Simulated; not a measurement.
**TmB4: density, localisation and related maps**

Input file:

```
crystal:
  lattice:
    - [2.2794060549, 1.3160156994, 3.5740379161]
    - [-2.2794060549, 1.3160156994, 3.5740379161]
    - [0.0, -2.6320313987, 3.5740379161]
  atoms:
    - { symbol: Tm, position: [0.2281769281, 0.2281769281, 0.2281769281] }
    - { symbol: B, position: [0.9800033077, 0.9800033077, 0.9800033077] }
    - { symbol: B, position: [0.7770367866, 0.417574051, 0.7770367866] }
    - { symbol: B, position: [0.7770367866, 0.7770367866, 0.417574051] }
    - { symbol: B, position: [0.417574051, 0.7770367866, 0.7770367866] }
basis:
  ecutwfc: 690
kpoints:
  mp_grid: { grid: [12, 12, 12] }
hamiltonian:
  xc: pbe
  pseudopotentials:
    kind: paw
    paw: { Tm: "pseudopotentials/pbe/nc/lanthanide_3plus/Tm.nc.paw" }
scf:
  occupations: { method: gaussian, width: 0.1 }
  n_extra_bands: 12
output:
  forces: true
  stress: true
  eigenvalues: true
  populations: true
  dos: { projected: true, de: 0.02, nscf_kmesh: { grid: [15, 15, 15] } }
  bader: false
  write_density: true
  write_potential: true
  elf: true
  volumetric_format: npy
```

Command:

```sh
dft run input.yaml --threads 1 --pin off --max-ram 2816MiB --backend cpu --events-out ev --progress --plain --runs-dir out
```

Below, planes, directions and counts refer to the conventional cell (a = 4.56 Å, b = 4.56 Å, c = 10.72 Å, α = 90.00°, β = 90.00°, γ = 120.00°).

Space group R3m; a generated structure, not necessarily the stable one; computed without spin polarisation; no Hubbard U on the f states and no spin–orbit coupling.

Computed with DFT PBE, scalar-relativistic, plane waves, PAW; 4f electrons in the core of a trivalent norm-conserving potential.

The density is the valence pseudo-density of a pseudopotential calculation; it isn't the true density close to the nuclei.

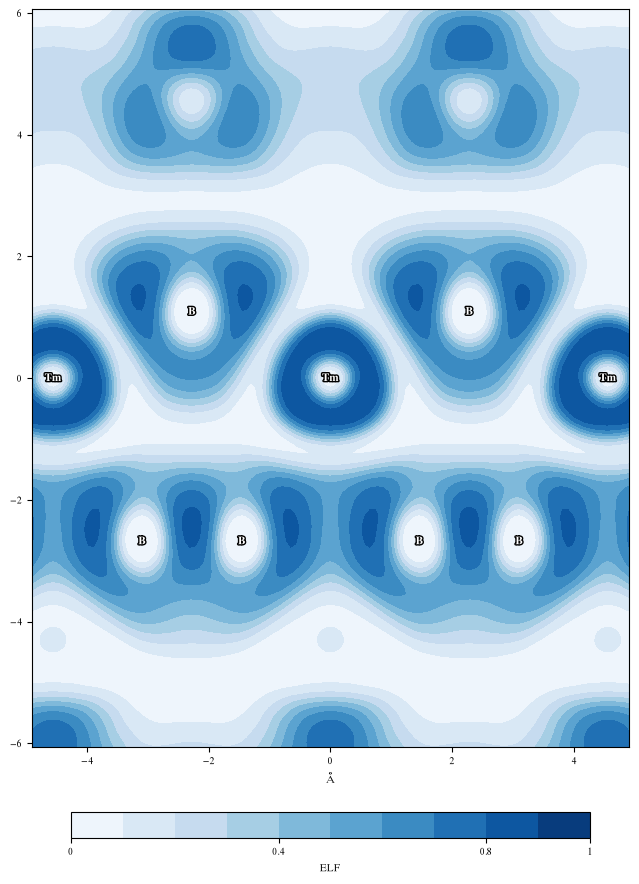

Figure 1. Electron localisation function on the (101̄) plane of the conventional cell.

Question: What does the map show?

Answer: The section cuts through Tm and B sites.
Atoms just off the plane (B, 0.3 Å away) can leave unmarked features too.
B–B (1.64 Å): the ELF peaks at about 0.85 between the atoms.
Tm–B (2.53 Å): the ELF peaks at about 0.70 in the valence shell of B, 0.8 Å from its nucleus, and is about 0.20 at the midpoint.
The features right at Tm lie inside the core regions, where the map follows smoothed inner orbitals and isn't to be read closely.

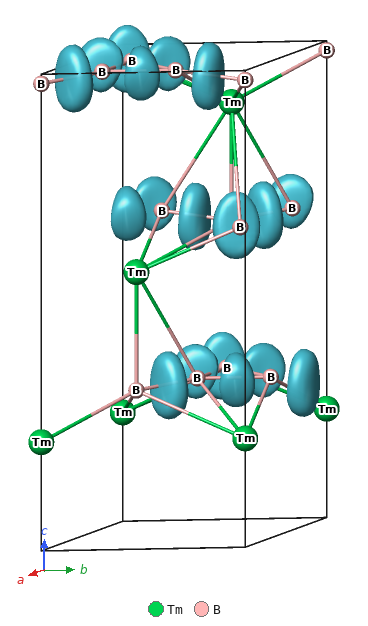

Figure 2. Isosurface of the ELF at 0.8 (cyan), seen slightly off an axis. Only the valence region is drawn (cores and ρ < 0.01 e/Å³ removed). Sticks mark near contacts.

Question: Describe the localisation domains.

Answer: At this value the surface marks out 18 regions between bonded B–B atoms, counted in one cell of 15 atoms. Regions shared between cells count once.

Question: Metal or insulator at this level of theory?

Answer: It is gapless in this calculation (a metal or semimetal).

Timing: the PBE single point behind this (5 atoms in its input) took 1.7 min (wall time) on one thread of Intel Xeon Platinum 8375C (Ice Lake), with a peak memory of 0.97 GiB. The host was shared, and the program was a development build.
